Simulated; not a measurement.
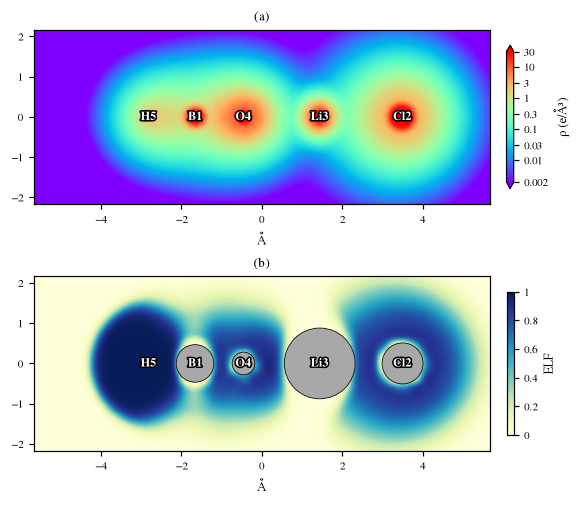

The picture shows: BClHLiO (SMILES B=[O+][Li-][Cl]). (a) total electron density; (b) ELF on a plane that holds the molecular axis. Grey discs cover the atomic cores in the ELF map.

Geometry: B3LYP-D3(BJ)/6-311G**.

The calculation used an electronic-structure code, the program, isolated molecule in a Gaussian basis; Kohn-Sham density functional theory, functional PBE0.

```xyz
5

B     0.0000    0.0000   -1.6591
Cl    0.0000    0.0000    3.4986
Li    0.0000    0.0000    1.4402
O     0.0000    0.0000   -0.4553
H     0.0000    0.0000   -2.8245
```

Interpret the plot.

- Atoms in the plane: B, Cl, Li, O and H.
- B–O (1.20 Å): ρ at the midpoint is about 3.1 e/Å³; the ELF peaks at about 0.90 between the atoms; a polar covalent bond.
- Li–O (1.90 Å): ρ at the midpoint is about 0.38 e/Å³; the ELF peaks at about 0.95 in the valence shell of O, 0.6 Å from its nucleus, and falls to about 0.05 next to Li (a largely ionic contact).
- Li–Cl (2.06 Å): ρ is about 0.62 e/Å³ halfway; the ELF peaks at about 0.90 in the valence shell of Cl, 0.8 Å from its nucleus, and falls to about 0.10 next to Li (a closed-shell, largely ionic contact).
- B–H (1.17 Å): ρ at the midpoint is about 1.4 e/Å³; the ELF climbs to about 1 towards the hydrogen, as it does in any bond to H; an ordinary covalent bond to hydrogen.

Cost: the run behind this (5 atoms in its input) took 4.5 s of wall time on one thread of Arm Neoverse V1. Launch command: `dft run input.yaml --threads 1 --pin off --max-ram 2610MiB --events-out events.jsonl --progress --plain --runs-dir runs`. The host was shared, so the time is rough. The program was a development build.
